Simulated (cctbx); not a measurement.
# Bonding in the diffraction of Ti₃AlN

Ti₃AlN (space group Pm3̄m, No. 221), a = 4.131 Å. Static structure factors of the conventional cell, from a PBE density from GPAW (a 550 eV cutoff and 6 × 6 × 6 k-points), are set against those of free spherical atoms at the same places. The cell and the atoms were relaxed with PBE first. The right panel gives the relative changes of the structure factors for X-rays and for electrons, without the weakest reflections.

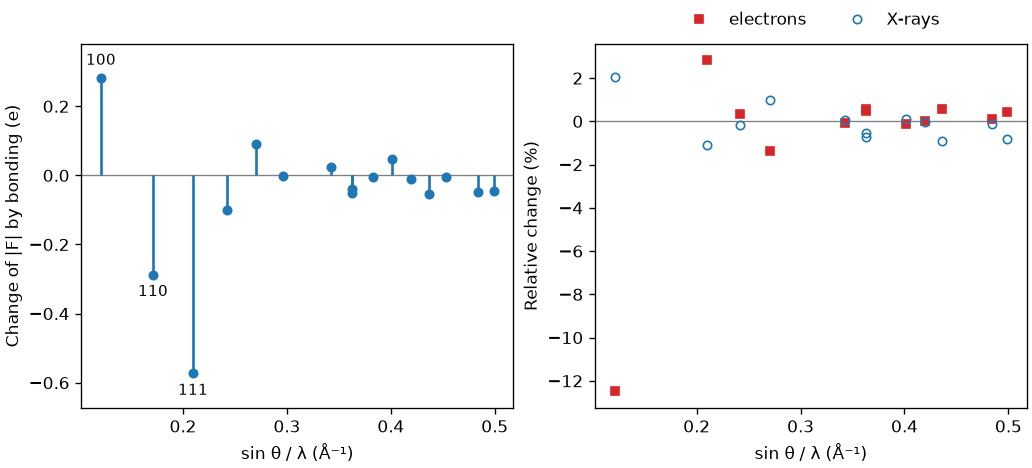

Among the reflections shown the largest change is on 111: |F| goes from 51.72 to 51.15 e, a change of −1.1 %. Past 0.34 Å⁻¹ no reflection shown changes by more than 0.06 e. The outer electrons, which bonding moves, are spread out in space, so they scatter to low angles; the compact cores rule the rest. Electrons feel the nuclei and the electrons together, and at low angles the two nearly cancel, so the same change of density weighs more: for electrons the structure factor of 100 changes by −12.5 %, for X-rays by 2.0 %.

| reflection | d (Å) | free atoms (e) | crystal (e) | change (e) |
| --- | --- | --- | --- | --- |
| 100 | 4.131 | 13.75 | 14.03 | 0.281 |
| 110 | 2.921 | 2.23 | 1.95 | −0.287 |
| 111 | 2.385 | 51.72 | 51.15 | −0.573 |
| 200 | 2.066 | 56.74 | 56.64 | −0.101 |
| 210 | 1.848 | 9.31 | 9.41 | 0.092 |
| 211 | 1.687 | 2.12 | 2.12 | −0.002 |
| 220 | 1.461 | 46.60 | 46.62 | 0.024 |
| 221 | 1.377 | 7.16 | 7.11 | −0.052 |

Whether Ti₃AlN takes this structure at room conditions isn't tested here.

Values given without a source come from calculations.

Measured cost of this study's runs, whether or not they are used above (Ti3AlN), on shared hosts:

| program | run | level | atoms | k-mesh | cutoff | hardware | wall time |
| --- | --- | --- | --- | --- | --- | --- | --- |
| GPAW | SCF and density | PBE | 5 | 6×6×6 | 550 eV | 4 MPI ranks of Arm Neoverse V2 | 11 s |
| cctbx | structure factors | – | – | – | – | 1 thread of Arm Neoverse V2 | 0.27 s |

Each time is that of one step. Some steps read the files of earlier runs, which need not all be listed here.
